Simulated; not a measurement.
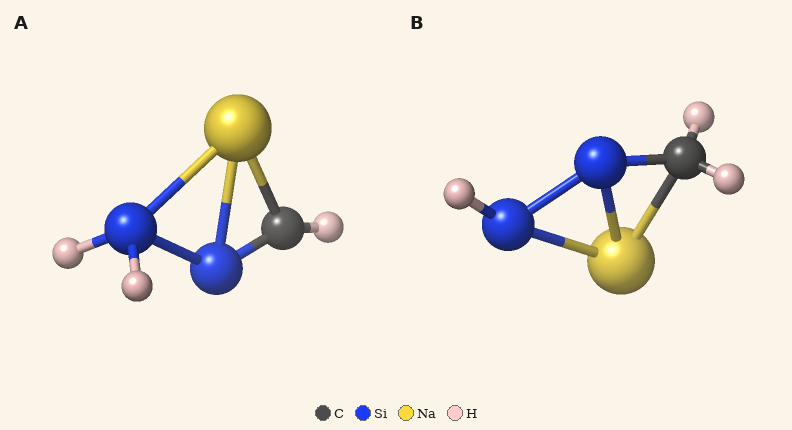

2 stationary structures of one formula. Geometries: PBE0-D4/def2-TZVP. Electronic energies: RHF-CCSD(T) (frozen core)/def2-TZVPP, without zero-point energy. No frequency run is at hand to confirm each as a minimum. Each is one conformer, not always the lowest.

> Which structure is the most stable?

B is lowest (Cs); A lies 9.2 kcal/mol above it (Cs).

Give E(B) − E(A) in kcal/mol at these levels too: RHF-CCSD(T) (frozen core)/def2-TZVPP; PBE0-D4/def2-TZVP; r2SCAN-D4/def2-TZVPP; PBE0-D4/def2-TZVPP; B3LYP-D4/def2-TZVPP; PBE-D4/def2-TZVPP; ωB97M-V/def2-TZVPP.

```
                               level  E(B) − E(A) (kcal/mol)
RHF-CCSD(T) (frozen core)/def2-TZVPP                    −9.2
                   PBE0-D4/def2-TZVP                   −12.7
                r2SCAN-D4/def2-TZVPP                   −11.5
                  PBE0-D4/def2-TZVPP                   −12.8
                 B3LYP-D4/def2-TZVPP                   −10.3
                   PBE-D4/def2-TZVPP                   −12.2
                  ωB97M-V/def2-TZVPP                    −9.8
```

Timing: 14 timed runs behind this (inputs of 7 atoms) needed 2.6 s to 2 min of wall time each (median 6 s), on 2 threads of Arm Neoverse V2. Among them: PBE-D4/def2-TZVPP (2 runs), 2.6 to 2.8 s each; PBE0-D4/def2-TZVP relaxation, 2 min. Each time covers all that its run computed. The hosts were shared, so the times are rough. The program was a development build.
